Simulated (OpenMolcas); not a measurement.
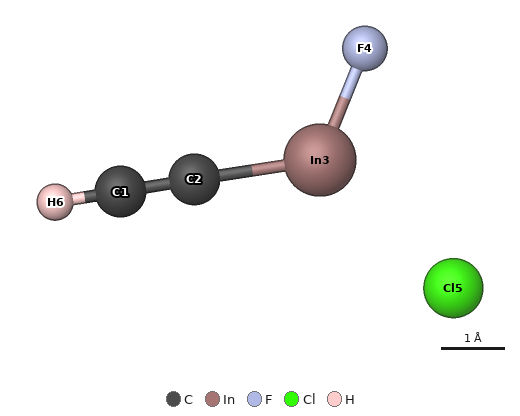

*The input geometry (ball-and-stick view, seen on its broad side; atoms are numbered from 1 in the order of the input). Sticks mark near contacts.*

Bond lengths as drawn: C–C 1.21 Å, C–H 1.07 Å, C–In 2.05 Å and F–In 1.93 Å.

**Run report: C$_{2}$HClFIn, single-point calculation (part 1 of 2)**

- system: C$_{2}$HClFIn
- method: NEVPT2/def2-SVP (OpenMolcas 26.06)

A bond length was changed on purpose from its optimised value.

## Input file
```
* C2HClFIn NEVPT2
>>> EXPORT MOLCAS_PRINT=2

&GATEWAY
 BasLib=$CurrDir
 Coord=geom.xyz
 Basis=def2-SVP
 Group=NoSym

&SEWARD

&RASSCF
 FileOrb=$CurrDir/step2.RasOrb
 Spin=1
 Nactel=6 0 0
 Inactive=27
 Ras2=6
 OrbListing=Nothing

&CASPT2
 PC-NEVPT2
 Frozen=12
```

## File geom.xyz
```
6

C      1.119318    -0.045235     2.269623
C      0.469918    -0.265435     1.277523
In    -0.624782    -0.621235    -0.415877
F     -1.742582    -2.192135    -0.554877
Cl    -0.759200     1.049500    -2.880900
H      1.692518     0.146865     3.148723
```

Hardware: 1 thread of Arm Neoverse V2, 112 GiB of memory available, shared host.

Run as:
```bash
export MOLCAS_MEM=1860
pymolcas step6.input > step6.log
```

## What the program printed
```
--- Start Module: gateway ---

                                              &GATEWAY

                       available to each process: 1.9 GB of memory, 1 thread

 Basis Set     1 Label: C.DEF2-SVP
 Basis set is read from library:.
 basistype.tbl is not found

 Basis Set     2 Label: IN.DEF2-SVP
 Basis set is read from library:.
 basistype.tbl is not found

 Basis Set     3 Label: F.DEF2-SVP
 Basis set is read from library:.
 basistype.tbl is not found

 Basis Set     4 Label: CL.DEF2-SVP
 Basis set is read from library:.
 basistype.tbl is not found

 Basis Set     5 Label: H.DEF2-SVP
 Basis set is read from library:.
 basistype.tbl is not found

++    Symmetry information:
      ---------------------

                    Character Table for C1

                             E
                    a        1  x, y, xy, Rz, z, xz, Ry, yz, Rx, I
--

++    Basis set information:
      ----------------------

      Basis set label: C.DEF2-SVP.........

      Electronic valence basis set:
      ------------------
      Associated Effective Charge   6.000000 au
      Associated Actual Charge      6.000000 au
      Nuclear Model: Point charge

      Shell  nPrim  nBasis  Cartesian Spherical Contaminant
         s       7       3        X
         p       4       2        X
         d       1       1                 X

      Basis set label: IN.DEF2-SVP....ECP.....

      Electronic valence basis set:
      ------------------
      Associated Effective Charge  21.000000 au
      Associated Actual Charge     49.000000 au
      Nuclear Model: Point charge

      Shell  nPrim  nBasis  Cartesian Spherical Contaminant
         s      10       4        X
         p       7       4        X
         d       6       2                 X

      Pseudo Potential specification:
      =======================================

      Number of Core Electrons:  28

      Potential  nTerms
           H       2
         s-H       4
         p-H       6
         d-H       6

      Effective Core Potential specification:
      =======================================

      Basis set label: F.DEF2-SVP.........

      Electronic valence basis set:
      ------------------
      Associated Effective Charge   9.000000 au
      Associated Actual Charge      9.000000 au
      Nuclear Model: Point charge

      Shell  nPrim  nBasis  Cartesian Spherical Contaminant
         s       7       3        X
         p       4       2        X
         d       1       1                 X

      Basis set label: CL.DEF2-SVP.........

      Electronic valence basis set:
      ------------------
      Associated Effective Charge  17.000000 au
      Associated Actual Charge     17.000000 au
      Nuclear Model: Point charge

      Shell  nPrim  nBasis  Cartesian Spherical Contaminant
         s      10       4        X
         p       7       3        X
         d       1       1                 X

      Basis set label: H.DEF2-SVP.........

      Electronic valence basis set:
      ------------------
      Associated Effective Charge   1.000000 au
      Associated Actual Charge      1.000000 au
      Nuclear Model: Point charge

      Shell  nPrim  nBasis  Cartesian Spherical Contaminant
         s       4       2        X
         p       1       1        X
--

++    Molecular structure info:
      -------------------------

                    ************************************************
                    **** Cartesian Coordinates / bohr, angstrom ****
                    ************************************************

     Center  Label                x              y              z                     x              y              z
        1      C1               2.115204      -0.085482       4.288966              1.119318      -0.045235       2.269623
        2      C2               0.888016      -0.501599       2.414169              0.469918      -0.265435       1.277523
        3      IN3             -1.180667      -1.173964      -0.785894             -0.624782      -0.621235      -0.415877
        4      F4              -3.293003      -4.142535      -1.048566             -1.742582      -2.192135      -0.554877
        5      CL5             -1.434680       1.983268      -5.444112             -0.759200       1.049500      -2.880900
        6      H6               3.198395       0.277535       5.950224              1.692518       0.146865       3.148723

                    ***************************************
                    *    InterNuclear Distances / bohr    *
                    ***************************************

               1 C1            2 C2            3 IN3           4 F4            5 CL5           6 H6
    1 C1       0.000000
    2 C2       2.279037        0.000000
    3 IN3      6.148314        3.869357        0.000000
    4 F4       8.613804        6.536655        3.652858        0.000000
    5 CL5     10.564763        8.562830        5.633084        7.765285        0.000000
    6 H6       2.016150        4.295182        8.164455       10.519426       12.417963        0.000000

                    *******************************************
                    *    InterNuclear Distances / angstrom    *
                    *******************************************

               1 C1            2 C2            3 IN3           4 F4            5 CL5           6 H6
    1 C1       0.000000
    2 C2       1.206014        0.000000
    3 IN3      3.253547        2.047575        0.000000
    4 F4       4.558229        3.459049        1.933009        0.000000
    5 CL5      5.590632        4.531254        2.980900        4.109212        0.000000
    6 H6       1.066901        2.272913        4.320443        5.566640        6.571303        0.000000

                    **************************************
                    *    Valence Bond Angles / degree    *
                    **************************************
                          Atom centers                 Phi
                      2 C2       1 C1       6 H6       179.82
--

            Nuclear Potential Energy            248.93844682 au

--- Stop Module: gateway /rc=_RC_ALL_IS_WELL_ ---

--- Start Module: seward ---

                                              &SEWARD

                       available to each process: 1.9 GB of memory, 1 thread

               SEWARD will generate:
                  Multipole Moment integrals up to order  2
                  Kinetic Energy integrals
                  Nuclear Attraction integrals (point charge)
                  One-Electron Hamiltonian integrals modified with ECP contributions
                  Velocity integrals
                  Pseudo Potential integrals
                  Orbital angular momentum around ( -1.0787  -0.7789  -1.1046 )
                  Velocity quadrupole around ( -1.0787  -0.7789  -1.1046 )
                  Two-Electron Repulsion integrals

                   Integrals are discarded if absolute value <: 1.00E-14
                   Integral cutoff threshold is set to       <: 1.00E-16

            Nuclear Potential Energy            248.93844682 au

      Basis set specifications :
      Symmetry species         a
      Basis functions           91

--- Stop Module: seward /rc=_RC_ALL_IS_WELL_ ---
--- Module seward spent 1 second ---

--- Start Module: rasscf ---

                                              &RASSCF

                       available to each process: 1.9 GB of memory, 1 thread

      Header of the ONEINT file:
      --------------------------

      OrdInt status: non-squared

      Cartesian coordinates in angstrom:
      -----------------------------------------------------
      No.  Label        X            Y            Z
      -----------------------------------------------------
       1   C1         1.11931800  -0.04523500   2.26962300
       2   C2         0.46991800  -0.26543500   1.27752300
       3   IN3       -0.62478200  -0.62123500  -0.41587700
       4   F4        -1.74258200  -2.19213500  -0.55487700
       5   CL5       -0.75920000   1.04950000  -2.88090000
       6   H6         1.69251800   0.14686500   3.14872300
      -----------------------------------------------------
      Nuclear repulsion energy =  248.93844682

++    Wave function specifications:
      -----------------------------

      Number of closed shell electrons          54
      Number of electrons in active shells       6
      Max number of holes in RAS1 space          0
      Max nr of electrons in RAS3 space          0
      Number of inactive orbitals               27
      Number of active orbitals                  6
      Number of secondary orbitals              58
      Spin quantum number                      0.0
      State symmetry                             1
--

++    Orbital specifications:
      -----------------------

      Symmetry species                           1
                                                 a
      Frozen orbitals                            0
      Inactive orbitals                         27
      Active orbitals                            6
      RAS1 orbitals                              0
      RAS2 orbitals                              6
      RAS3 orbitals                              0
      Secondary orbitals                        58
      Deleted orbitals                           0
      Number of basis functions                 91
--

++    CI expansion specifications:
      ----------------------------

      Number of CSFs                           175
      Number of spin combinations              210
      Number of determinants                   400
      Number of root(s) required                 1
      Root chosen for geometry opt.              1
      CI root used                               1

      highest root included in the CI            1
      max. size of the explicit Hamiltonian    175
--

++    Optimization specifications:
      ----------------------------

      RASSCF algorithm: Conventional
      Maximum number of macro iterations       200
      Maximum number of SX iterations          100
      Threshold for RASSCF energy            1.000E-08
      Threshold for max MO rotation          1.000E-01
      Threshold for max BLB element          1.000E-04
      Level shift parameter                  5.000E-01
      Make Quasi-Newton update
--

      The MO-coefficients are taken from the file:
      step2.RasOrb
      Title: RASSCF average (pseudo-natural) orbitals

      Total molecular charge    0.00

      ************************************************************************************************************************
      *                                            Wave function control section                                             *
      ************************************************************************************************************************

                                         RASSCF iterations: Energy and convergence statistics
                                         ----------------------------------------------------
```

The OpenMolcas run behind this (6 atoms in its input) needed 6.3 s (wall time) on one thread of Arm Neoverse V2. The machine was shared with other jobs, which can slow a run.
